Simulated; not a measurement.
# C2H7AlS2: what the fields show

Input file:

```
crystal:
  periodic: [false, false, false]
  atoms:
    - {symbol: C, position_ang: [-1.248614, 1.061588, 0.818797]}
    - {symbol: Al, position_ang: [-0.202746, -0.459766, 1.458000]}
    - {symbol: S, position_ang: [2.033726, -0.453639, 1.152009]}
    - {symbol: S, position_ang: [1.026184, -1.558804, -0.286525]}
    - {symbol: C, position_ang: [0.928868, -0.457318, -1.712549]}
    - {symbol: H, position_ang: [-1.666520, 1.603745, 1.673825]}
    - {symbol: H, position_ang: [-0.663520, 1.777142, 0.236502]}
    - {symbol: H, position_ang: [-2.097253, 0.734962, 0.209231]}
    - {symbol: H, position_ang: [-0.755823, -1.529579, 2.484939]}
    - {symbol: H, position_ang: [1.931710, -0.309062, -2.110697]}
    - {symbol: H, position_ang: [0.305927, -0.960610, -2.455003]}
    - {symbol: H, position_ang: [0.484961, 0.496240, -1.434531]}
basis:
  gaussian: {orbitals: def2-TZVPP}
hamiltonian: {xc: pbe0, dispersion: d4}
output: {orbitals: {seedname: orbitals}}
```

Launched as:

```sh
dft run in.yaml --threads 4 --pin off --events-out ev --progress --plain --max-ram 10444MiB
```

Geometry: PBE0-D4/def2-TZVP.

The calculation used an electronic-structure code, RKS PBE0-D4/def2-TZVPP.

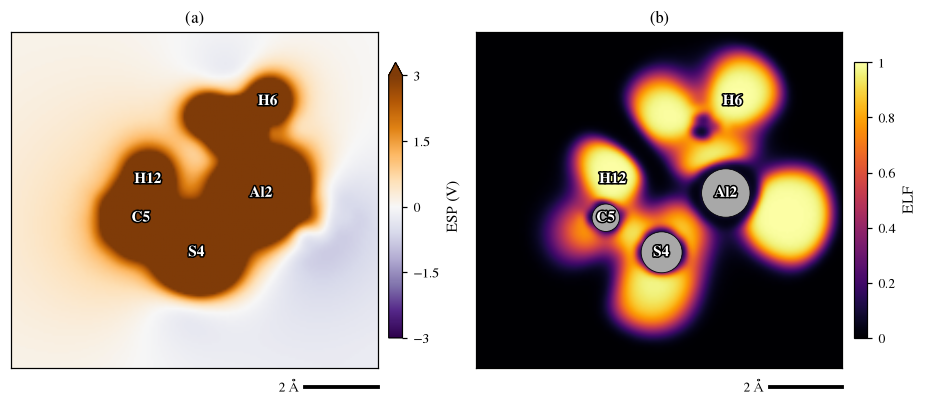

Figure 1. (a) molecular electrostatic potential; (b) electron localisation function on the plane of atoms Al2, S4 and C5. Grey discs cover the atomic cores in the ELF map.

Question: Interpret the plot.

Answer: Atoms in the plane: Al, S, C and H.
C–S (1.80 Å): the ELF peaks at about 0.90 between the atoms: localised, covalent bonding.
C–H (1.09 Å): the ELF climbs to about 1 towards the hydrogen, as it does in any bond to H (an ordinary covalent bond to hydrogen).
Al–S (2.40 Å): the ELF peaks at about 0.85 in the valence shell of S, 0.9 Å from its nucleus, and is about 0.75 at the midpoint.
The ELF also peaks beside S4, away from the bonds: lone-pair regions.
In this plane, outside the dense part of the molecule, the potential is most negative (−0.8 V) near H9, which lies off the plane.

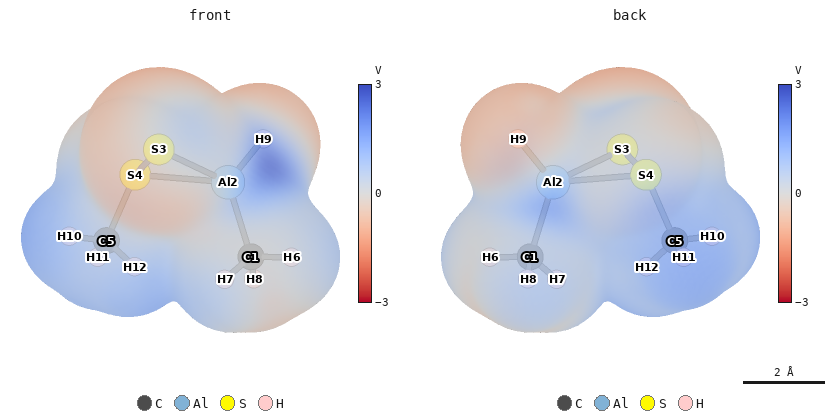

Figure 2. The molecular electrostatic potential painted on the density surface at 0.002 e/bohr³, seen from the front and from behind; red is negative and blue positive.

Question: Describe the electrostatic potential map.

Answer: The most negative region (about −0.9 V, or −21 kcal/mol for a unit charge) lies over S3, the most positive (about +2.1 V, or +48 kcal/mol for a unit charge) over Al2.

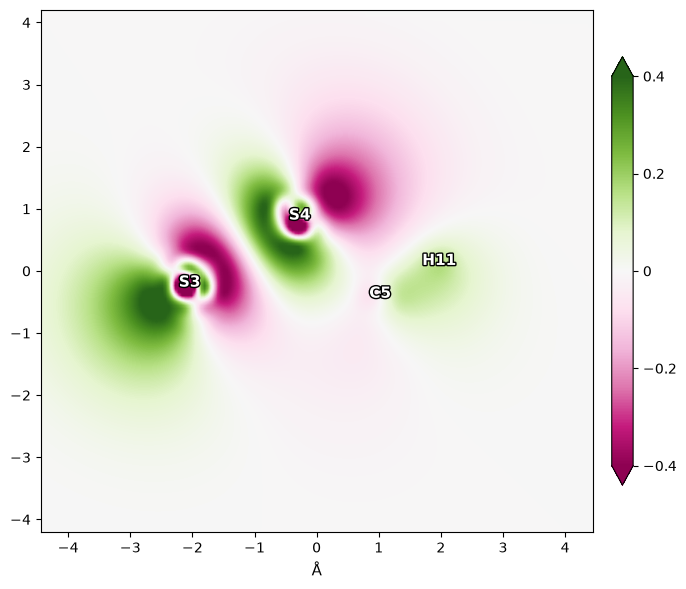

Figure 3. The LUMO on the plane of atoms S3, S4 and C5 (values in Å⁻³ᐟ²; the overall sign is arbitrary).

Question: Where does this orbital lie, and at what energy?

Answer: By Hirshfeld shares it lies mainly on S3 (about 50 %) and S4 (about 40 %). Its energy is −1.04 eV.

Time and hardware: the PBE0-D4/def2-TZVPP single point behind this (12 atoms in its input) took 4.7 s of wall time on 4 threads of Arm Neoverse V1. The host was shared, and the program was a development build.
